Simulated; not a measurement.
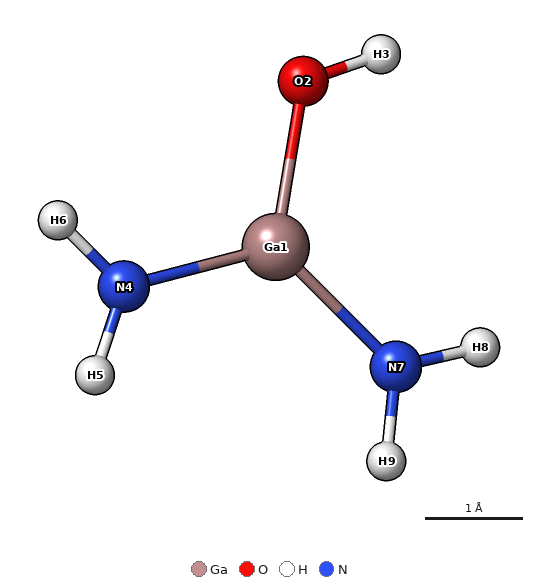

**Figure 1.** The structure as given in the input (ball-and-stick view, seen at a tilt; atoms are numbered from 1 in the order of the input). Sticks mark near contacts. Bond lengths as drawn: Ga–N 1.81 to 1.82 Å, Ga–O 1.78 Å, H–N 1.00 Å and H–O 0.94 Å.

## GaN2H5O: molecular dynamics (part 1 of 5)

System: GaN2H5O.
Method: RHF/def2-SVP.

It belongs to a series of runs on one base structure; here: dynamics from the start. Figures and captions count atoms from 1; the log counts them from 0 in places.

The program's output:
```
Engine: dft, x86_64-unknown-linux-gnu
Functional definition: HF
  exchange = exact_x
  correlation = 0
1069 factors; integrals over basis functions are off by at most 5.2e-4 eV
mean field evaluation 1: about -57399.8077 eV, gradient 5.2e1 eV
mean field evaluation 2: about -57399.8680 eV, gradient 5.2e1 eV
mean field evaluation 4: about -57405.0808 eV, gradient 3.3e0 eV
mean field evaluation 8: about -57405.1172 eV, gradient 1.9e-4 eV
mean field -57405.11721680 eV, -2109.5991471315 hartree, gradient 2.3e-5 eV, S^2 0.000000; 0 other end points of the search recorded, 0 dependent functions left out
the calculation of the forces begins
reference -57405.11721680 eV, -2109.5991471315 hartree; 29, 29 occupied and 70, 70 virtual orbitals, 1069 factors
md step     0: t =     0.00 fs  T =    50.0 K  F+E_penalty+E_count = -57405.11721680 eV  E_kin = 0.045241 eV  conserved = -57405.07197580 eV  (33 SCF iters)
these checks for a lower state are left out or cut short: starts, cluster_reference, orbital_swaps, neighbouring_geometries, increment
1069 factors; integrals over basis functions are off by at most 5.1e-4 eV
mean field evaluation 16: about -57405.1168 eV, gradient 1.6e-5 eV
mean field -57405.11676316 eV, -2109.5991304604 hartree, gradient 1.6e-5 eV, S^2 0.000000; 0 other end points of the search recorded, 0 dependent functions left out
the calculation of the forces begins
reference -57405.11676316 eV, -2109.5991304604 hartree; 29, 29 occupied and 70, 70 virtual orbitals, 1069 factors
md step     1: t =     0.25 fs  T =    49.5 K  F+E_penalty+E_count = -57405.11676316 eV  E_kin = 0.044791 eV  conserved = -57405.07197253 eV  (26 SCF iters)
[... from here on the SCF iterations and repeated set-up lines of each step are left out, up to the last step ...]
md step     2: t =     0.50 fs  T =    48.1 K  F+E_penalty+E_count = -57405.11545558 eV  E_kin = 0.043494 eV  conserved = -57405.07196180 eV  (26 SCF iters)
md step     3: t =     0.75 fs  T =    45.9 K  F+E_penalty+E_count = -57405.11346629 eV  E_kin = 0.041521 eV  conserved = -57405.07194500 eV  (25 SCF iters)
md step     4: t =     1.00 fs  T =    43.3 K  F+E_penalty+E_count = -57405.11106268 eV  E_kin = 0.039138 eV  conserved = -57405.07192463 eV  (25 SCF iters)
md step     5: t =     1.25 fs  T =    40.5 K  F+E_penalty+E_count = -57405.10856785 eV  E_kin = 0.036664 eV  conserved = -57405.07190389 eV  (26 SCF iters)
md step     6: t =     1.50 fs  T =    38.0 K  F+E_penalty+E_count = -57405.10630990 eV  E_kin = 0.034424 eV  conserved = -57405.07188620 eV  (26 SCF iters)
md step     7: t =     1.75 fs  T =    36.1 K  F+E_penalty+E_count = -57405.10456848 eV  E_kin = 0.032695 eV  conserved = -57405.07187449 eV  (25 SCF iters)
md step     8: t =     2.00 fs  T =    35.0 K  F+E_penalty+E_count = -57405.10352860 eV  E_kin = 0.031659 eV  conserved = -57405.07187069 eV  (26 SCF iters)
md step     9: t =     2.25 fs  T =    34.7 K  F+E_penalty+E_count = -57405.10325060 eV  E_kin = 0.031377 eV  conserved = -57405.07187530 eV  (27 SCF iters)
md step    10: t =     2.50 fs  T =    35.1 K  F+E_penalty+E_count = -57405.10366225 eV  E_kin = 0.031777 eV  conserved = -57405.07188731 eV  (26 SCF iters)
md step    11: t =     2.75 fs  T =    36.1 K  F+E_penalty+E_count = -57405.10457441 eV  E_kin = 0.032673 eV  conserved = -57405.07190445 eV  (26 SCF iters)
md step    12: t =     3.00 fs  T =    37.4 K  F+E_penalty+E_count = -57405.10571649 eV  E_kin = 0.033797 eV  conserved = -57405.07192366 eV  (26 SCF iters)
md step    13: t =     3.25 fs  T =    38.5 K  F+E_penalty+E_count = -57405.10678451 eV  E_kin = 0.034848 eV  conserved = -57405.07194168 eV  (26 SCF iters)
md step    14: t =     3.50 fs  T =    39.3 K  F+E_penalty+E_count = -57405.10749223 eV  E_kin = 0.035543 eV  conserved = -57405.07195566 eV  (26 SCF iters)
md step    15: t =     3.75 fs  T =    39.4 K  F+E_penalty+E_count = -57405.10761637 eV  E_kin = 0.035660 eV  conserved = -57405.07196363 eV  (26 SCF iters)
md step    16: t =     4.00 fs  T =    38.8 K  F+E_penalty+E_count = -57405.10702873 eV  E_kin = 0.035073 eV  conserved = -57405.07196455 eV  (26 SCF iters)
md step    17: t =     4.25 fs  T =    37.3 K  F+E_penalty+E_count = -57405.10571195 eV  E_kin = 0.033763 eV  conserved = -57405.07195861 eV  (26 SCF iters)
md step    18: t =     4.50 fs  T =    35.2 K  F+E_penalty+E_count = -57405.10375745 eV  E_kin = 0.031822 eV  conserved = -57405.07194699 eV  (26 SCF iters)
md step    19: t =     4.75 fs  T =    32.5 K  F+E_penalty+E_count = -57405.10134803 eV  E_kin = 0.029430 eV  conserved = -57405.07193141 eV  (26 SCF iters)
md step    20: t =     5.00 fs  T =    29.7 K  F+E_penalty+E_count = -57405.09872945 eV  E_kin = 0.026830 eV  conserved = -57405.07191414 eV  (26 SCF iters)
md step    21: t =     5.25 fs  T =    26.8 K  F+E_penalty+E_count = -57405.09617477 eV  E_kin = 0.024293 eV  conserved = -57405.07189753 eV  (26 SCF iters)
md step    22: t =     5.50 fs  T =    24.4 K  F+E_penalty+E_count = -57405.09394718 eV  E_kin = 0.022081 eV  conserved = -57405.07188374 eV  (25 SCF iters)
md step    23: t =     5.75 fs  T =    22.6 K  F+E_penalty+E_count = -57405.09226537 eV  E_kin = 0.020410 eV  conserved = -57405.07187453 eV  (26 SCF iters)
md step    24: t =     6.00 fs  T =    21.5 K  F+E_penalty+E_count = -57405.09127548 eV  E_kin = 0.019425 eV  conserved = -57405.07187105 eV  (26 SCF iters)
md step    25: t =     6.25 fs  T =    21.2 K  F+E_penalty+E_count = -57405.09103253 eV  E_kin = 0.019181 eV  conserved = -57405.07187376 eV  (34 SCF iters)
md step    26: t =     6.50 fs  T =    21.7 K  F+E_penalty+E_count = -57405.09149333 eV  E_kin = 0.019635 eV  conserved = -57405.07188232 eV  (26 SCF iters)
md step    27: t =     6.75 fs  T =    22.8 K  F+E_penalty+E_count = -57405.09252186 eV  E_kin = 0.020652 eV  conserved = -57405.07189565 eV  (26 SCF iters)
md step    28: t =     7.00 fs  T =    24.3 K  F+E_penalty+E_count = -57405.09390691 eV  E_kin = 0.022023 eV  conserved = -57405.07191200 eV  (26 SCF iters)
md step    29: t =     7.25 fs  T =    26.0 K  F+E_penalty+E_count = -57405.09539027 eV  E_kin = 0.023492 eV  conserved = -57405.07192918 eV  (26 SCF iters)
md step    30: t =     7.50 fs  T =    27.4 K  F+E_penalty+E_count = -57405.09670223 eV  E_kin = 0.024791 eV  conserved = -57405.07194462 eV  (26 SCF iters)
md step    31: t =     7.75 fs  T =    28.4 K  F+E_penalty+E_count = -57405.09760091 eV  E_kin = 0.025681 eV  conserved = -57405.07195605 eV  (26 SCF iters)
md step    32: t =     8.00 fs  T =    28.7 K  F+E_penalty+E_count = -57405.09790855 eV  E_kin = 0.025987 eV  conserved = -57405.07196166 eV  (26 SCF iters)
md step    33: t =     8.25 fs  T =    28.3 K  F+E_penalty+E_count = -57405.09754010 eV  E_kin = 0.025623 eV  conserved = -57405.07196045 eV  (26 SCF iters)
md step    34: t =     8.50 fs  T =    27.2 K  F+E_penalty+E_count = -57405.09651821 eV  E_kin = 0.024612 eV  conserved = -57405.07195255 eV  (26 SCF iters)
md step    35: t =     8.75 fs  T =    25.5 K  F+E_penalty+E_count = -57405.09497106 eV  E_kin = 0.023082 eV  conserved = -57405.07193920 eV  (26 SCF iters)
md step    36: t =     9.00 fs  T =    23.5 K  F+E_penalty+E_count = -57405.09311221 eV  E_kin = 0.021243 eV  conserved = -57405.07192264 eV  (26 SCF iters)
md step    37: t =     9.25 fs  T =    21.4 K  F+E_penalty+E_count = -57405.09120513 eV  E_kin = 0.019356 eV  conserved = -57405.07190573 eV  (26 SCF iters)
md step    38: t =     9.50 fs  T =    19.5 K  F+E_penalty+E_count = -57405.08951805 eV  E_kin = 0.017686 eV  conserved = -57405.07189141 eV  (27 SCF iters)
md step    39: t =     9.75 fs  T =    18.2 K  F+E_penalty+E_count = -57405.08827810 eV  E_kin = 0.016459 eV  conserved = -57405.07188209 eV  (27 SCF iters)
md step    40: t =    10.00 fs  T =    17.5 K  F+E_penalty+E_count = -57405.08763316 eV  E_kin = 0.015820 eV  conserved = -57405.07187921 eV  (26 SCF iters)
md step    41: t =    10.25 fs  T =    17.5 K  F+E_penalty+E_count = -57405.08762914 eV  E_kin = 0.015815 eV  conserved = -57405.07188300 eV  (26 SCF iters)
md step    42: t =    10.50 fs  T =    18.1 K  F+E_penalty+E_count = -57405.08820655 eV  E_kin = 0.016386 eV  conserved = -57405.07189244 eV  (26 SCF iters)
md step    43: t =    10.75 fs  T =    19.2 K  F+E_penalty+E_count = -57405.08921595 eV  E_kin = 0.017386 eV  conserved = -57405.07190560 eV  (26 SCF iters)
md step    44: t =    11.00 fs  T =    20.6 K  F+E_penalty+E_count = -57405.09044812 eV  E_kin = 0.018607 eV  conserved = -57405.07192006 eV  (27 SCF iters)
md step    45: t =    11.25 fs  T =    21.9 K  F+E_penalty+E_count = -57405.09167219 eV  E_kin = 0.019822 eV  conserved = -57405.07193339 eV  (26 SCF iters)
md step    46: t =    11.50 fs  T =    23.0 K  F+E_penalty+E_count = -57405.09267399 eV  E_kin = 0.020818 eV  conserved = -57405.07194357 eV  (26 SCF iters)
md step    47: t =    11.75 fs  T =    23.7 K  F+E_penalty+E_count = -57405.09328838 eV  E_kin = 0.021432 eV  conserved = -57405.07194927 eV  (26 SCF iters)
md step    48: t =    12.00 fs  T =    23.8 K  F+E_penalty+E_count = -57405.09342086 eV  E_kin = 0.021569 eV  conserved = -57405.07194992 eV  (26 SCF iters)
md step    49: t =    12.25 fs  T =    23.4 K  F+E_penalty+E_count = -57405.09305691 eV  E_kin = 0.021215 eV  conserved = -57405.07194576 eV  (26 SCF iters)
md step    50: t =    12.50 fs  T =    22.6 K  F+E_penalty+E_count = -57405.09225900 eV  E_kin = 0.020430 eV  conserved = -57405.07193761 eV  (26 SCF iters)
md step    51: t =    12.75 fs  T =    21.4 K  F+E_penalty+E_count = -57405.09115345 eV  E_kin = 0.019341 eV  conserved = -57405.07192679 eV  (26 SCF iters)
md step    52: t =    13.00 fs  T =    20.0 K  F+E_penalty+E_count = -57405.08990990 eV  E_kin = 0.018114 eV  conserved = -57405.07191485 eV  (34 SCF iters)
md step    53: t =    13.25 fs  T =    18.7 K  F+E_penalty+E_count = -57405.08871654 eV  E_kin = 0.016937 eV  conserved = -57405.07190339 eV  (26 SCF iters)
md step    54: t =    13.50 fs  T =    17.7 K  F+E_penalty+E_count = -57405.08775438 eV  E_kin = 0.015989 eV  conserved = -57405.07189391 eV  (26 SCF iters)
md step    55: t =    13.75 fs  T =    17.0 K  F+E_penalty+E_count = -57405.08717338 eV  E_kin = 0.015419 eV  conserved = -57405.07188761 eV  (26 SCF iters)
md step    56: t =    14.00 fs  T =    16.9 K  F+E_penalty+E_count = -57405.08707315 eV  E_kin = 0.015325 eV  conserved = -57405.07188529 eV  (26 SCF iters)
md step    57: t =    14.25 fs  T =    17.4 K  F+E_penalty+E_count = -57405.08749020 eV  E_kin = 0.015745 eV  conserved = -57405.07188724 eV  (26 SCF iters)
md step    58: t =    14.50 fs  T =    18.4 K  F+E_penalty+E_count = -57405.08839345 eV  E_kin = 0.016648 eV  conserved = -57405.07189319 eV  (25 SCF iters)
md step    59: t =    14.75 fs  T =    19.8 K  F+E_penalty+E_count = -57405.08968880 eV  E_kin = 0.017940 eV  conserved = -57405.07190230 eV  (26 SCF iters)
md step    60: t =    15.00 fs  T =    21.5 K  F+E_penalty+E_count = -57405.09123256 eV  E_kin = 0.019479 eV  conserved = -57405.07191323 eV  (26 SCF iters)
md step    61: t =    15.25 fs  T =    23.3 K  F+E_penalty+E_count = -57405.09285274 eV  E_kin = 0.021095 eV  conserved = -57405.07192434 eV  (26 SCF iters)
md step    62: t =    15.50 fs  T =    25.0 K  F+E_penalty+E_count = -57405.09437531 eV  E_kin = 0.022615 eV  conserved = -57405.07193385 eV  (26 SCF iters)
md step    63: t =    15.75 fs  T =    26.4 K  F+E_penalty+E_count = -57405.09565197 eV  E_kin = 0.023894 eV  conserved = -57405.07194020 eV  (26 SCF iters)
md step    64: t =    16.00 fs  T =    27.4 K  F+E_penalty+E_count = -57405.09658466 eV  E_kin = 0.024833 eV  conserved = -57405.07194232 eV  (26 SCF iters)
md step    65: t =    16.25 fs  T =    28.1 K  F+E_penalty+E_count = -57405.09714209 eV  E_kin = 0.025402 eV  conserved = -57405.07193989 eV  (26 SCF iters)
md step    66: t =    16.50 fs  T =    28.3 K  F+E_penalty+E_count = -57405.09736468 eV  E_kin = 0.025641 eV  conserved = -57405.07193342 eV  (26 SCF iters)
md step    67: t =    16.75 fs  T =    28.3 K  F+E_penalty+E_count = -57405.09735587 eV  E_kin = 0.025651 eV  conserved = -57405.07192428 eV  (26 SCF iters)
md step    68: t =    17.00 fs  T =    28.3 K  F+E_penalty+E_count = -57405.09726081 eV  E_kin = 0.025575 eV  conserved = -57405.07191436 eV  (26 SCF iters)
md step    69: t =    17.25 fs  T =    28.3 K  F+E_penalty+E_count = -57405.09723635 eV  E_kin = 0.025569 eV  conserved = -57405.07190576 eV  (26 SCF iters)
md step    70: t =    17.50 fs  T =    28.5 K  F+E_penalty+E_count = -57405.09741864 eV  E_kin = 0.025767 eV  conserved = -57405.07190023 eV  (26 SCF iters)
md step    71: t =    17.75 fs  T =    29.0 K  F+E_penalty+E_count = -57405.09789544 eV  E_kin = 0.026256 eV  conserved = -57405.07189886 eV  (27 SCF iters)
md step    72: t =    18.00 fs  T =    29.9 K  F+E_penalty+E_count = -57405.09868932 eV  E_kin = 0.027057 eV  conserved = -57405.07190179 eV  (27 SCF iters)
md step    73: t =    18.25 fs  T =    31.1 K  F+E_penalty+E_count = -57405.09975496 eV  E_kin = 0.028128 eV  conserved = -57405.07190817 eV  (27 SCF iters)
md step    74: t =    18.50 fs  T =    32.5 K  F+E_penalty+E_count = -57405.10099113 eV  E_kin = 0.029367 eV  conserved = -57405.07191677 eV  (26 SCF iters)
md step    75: t =    18.75 fs  T =    33.9 K  F+E_penalty+E_count = -57405.10226219 eV  E_kin = 0.030642 eV  conserved = -57405.07192578 eV  (26 SCF iters)
md step    76: t =    19.00 fs  T =    35.2 K  F+E_penalty+E_count = -57405.10342526 eV  E_kin = 0.031811 eV  conserved = -57405.07193356 eV  (26 SCF iters)
md step    77: t =    19.25 fs  T =    36.2 K  F+E_penalty+E_count = -57405.10435577 eV  E_kin = 0.032749 eV  conserved = -57405.07193892 eV  (26 SCF iters)
md step    78: t =    19.50 fs  T =    36.9 K  F+E_penalty+E_count = -57405.10496680 eV  E_kin = 0.033372 eV  conserved = -57405.07194120 eV  (26 SCF iters)
md step    79: t =    19.75 fs  T =    37.2 K  F+E_penalty+E_count = -57405.10521955 eV  E_kin = 0.033641 eV  conserved = -57405.07194037 eV  (34 SCF iters)
md step    80: t =    20.00 fs  T =    37.1 K  F+E_penalty+E_count = -57405.10512455 eV  E_kin = 0.033564 eV  conserved = -57405.07193688 eV  (26 SCF iters)
md step    81: t =    20.25 fs  T =    36.7 K  F+E_penalty+E_count = -57405.10473494 eV  E_kin = 0.033194 eV  conserved = -57405.07193151 eV  (26 SCF iters)
md step    82: t =    20.50 fs  T =    36.0 K  F+E_penalty+E_count = -57405.10413441 eV  E_kin = 0.032615 eV  conserved = -57405.07192518 eV  (26 SCF iters)
md step    83: t =    20.75 fs  T =    35.3 K  F+E_penalty+E_count = -57405.10342244 eV  E_kin = 0.031923 eV  conserved = -57405.07191885 eV  (25 SCF iters)
md step    84: t =    21.00 fs  T =    34.5 K  F+E_penalty+E_count = -57405.10269910 eV  E_kin = 0.031220 eV  conserved = -57405.07191336 eV  (26 SCF iters)
md step    85: t =    21.25 fs  T =    33.8 K  F+E_penalty+E_count = -57405.10205132 eV  E_kin = 0.030590 eV  conserved = -57405.07190939 eV  (26 SCF iters)
md step    86: t =    21.50 fs  T =    33.3 K  F+E_penalty+E_count = -57405.10154173 eV  E_kin = 0.030096 eV  conserved = -57405.07190743 eV  (26 SCF iters)
md step    87: t =    21.75 fs  T =    32.9 K  F+E_penalty+E_count = -57405.10120090 eV  E_kin = 0.029769 eV  conserved = -57405.07190770 eV  (26 SCF iters)
md step    88: t =    22.00 fs  T =    32.7 K  F+E_penalty+E_count = -57405.10102367 eV  E_kin = 0.029603 eV  conserved = -57405.07191016 eV  (26 SCF iters)
md step    89: t =    22.25 fs  T =    32.7 K  F+E_penalty+E_count = -57405.10096978 eV  E_kin = 0.029559 eV  conserved = -57405.07191450 eV  (26 SCF iters)
md step    90: t =    22.50 fs  T =    32.7 K  F+E_penalty+E_count = -57405.10096917 eV  E_kin = 0.029567 eV  conserved = -57405.07192012 eV  (26 SCF iters)
md step    91: t =    22.75 fs  T =    32.6 K  F+E_penalty+E_count = -57405.10093187 eV  E_kin = 0.029538 eV  conserved = -57405.07192612 eV  (25 SCF iters)
md step    92: t =    23.00 fs  T =    32.5 K  F+E_penalty+E_count = -57405.10076198 eV  E_kin = 0.029377 eV  conserved = -57405.07193157 eV  (26 SCF iters)
md step    93: t =    23.25 fs  T =    32.0 K  F+E_penalty+E_count = -57405.10037379 eV  E_kin = 0.028999 eV  conserved = -57405.07193533 eV  (25 SCF iters)
md step    94: t =    23.50 fs  T =    31.3 K  F+E_penalty+E_count = -57405.09970895 eV  E_kin = 0.028348 eV  conserved = -57405.07193652 eV  (26 SCF iters)
md step    95: t =    23.75 fs  T =    30.3 K  F+E_penalty+E_count = -57405.09875054 eV  E_kin = 0.027405 eV  conserved = -57405.07193452 eV  (26 SCF iters)
md step    96: t =    24.00 fs  T =    29.0 K  F+E_penalty+E_count = -57405.09753189 eV  E_kin = 0.026205 eV  conserved = -57405.07192932 eV  (26 SCF iters)
md step    97: t =    24.25 fs  T =    27.4 K  F+E_penalty+E_count = -57405.09613651 eV  E_kin = 0.024831 eV  conserved = -57405.07192156 eV  (26 SCF iters)
md step    98: t =    24.50 fs  T =    25.9 K  F+E_penalty+E_count = -57405.09468796 eV  E_kin = 0.023404 eV  conserved = -57405.07191246 eV  (26 SCF iters)
md step    99: t =    24.75 fs  T =    24.4 K  F+E_penalty+E_count = -57405.09333011 eV  E_kin = 0.022067 eV  conserved = -57405.07190372 eV  (26 SCF iters)
md step   100: t =    25.00 fs  T =    23.2 K  F+E_penalty+E_count = -57405.09220067 eV  E_kin = 0.020955 eV  conserved = -57405.07189713 eV  (26 SCF iters)
md step   101: t =    25.25 fs  T =    22.3 K  F+E_penalty+E_count = -57405.09140323 eV  E_kin = 0.020172 eV  conserved = -57405.07189418 eV  (26 SCF iters)
md step   102: t =    25.50 fs  T =    21.8 K  F+E_penalty+E_count = -57405.09098415 eV  E_kin = 0.019762 eV  conserved = -57405.07189567 eV  (25 SCF iters)
md step   103: t =    25.75 fs  T =    21.8 K  F+E_penalty+E_count = -57405.09092017 eV  E_kin = 0.019703 eV  conserved = -57405.07190147 eV  (26 SCF iters)
md step   104: t =    26.00 fs  T =    22.0 K  F+E_penalty+E_count = -57405.09112032 eV  E_kin = 0.019906 eV  conserved = -57405.07191053 eV  (26 SCF iters)
md step   105: t =    26.25 fs  T =    22.4 K  F+E_penalty+E_count = -57405.09144238 eV  E_kin = 0.020228 eV  conserved = -57405.07192108 eV  (26 SCF iters)
md step   106: t =    26.50 fs  T =    22.7 K  F+E_penalty+E_count = -57405.09172040 eV  E_kin = 0.020508 eV  conserved = -57405.07193102 eV  (34 SCF iters)
md step   107: t =    26.75 fs  T =    22.8 K  F+E_penalty+E_count = -57405.09179709 eV  E_kin = 0.020589 eV  conserved = -57405.07193845 eV  (26 SCF iters)
md step   108: t =    27.00 fs  T =    22.5 K  F+E_penalty+E_count = -57405.09155393 eV  E_kin = 0.020355 eV  conserved = -57405.07194199 eV  (26 SCF iters)
md step   109: t =    27.25 fs  T =    21.8 K  F+E_penalty+E_count = -57405.09093273 eV  E_kin = 0.019746 eV  conserved = -57405.07194109 eV  (26 SCF iters)
```

The run behind this (9 atoms in its input) took 7.8 min of wall time on one thread of AMD EPYC 7R43 (Zen 3), with a peak memory of 0.21 GiB. Launch command: `dft run input.yaml --threads 1 --pin off --max-ram 2048MiB --backend cpu --events-out ev --progress --plain --runs-dir out`. The host was shared, and the program was a development build.
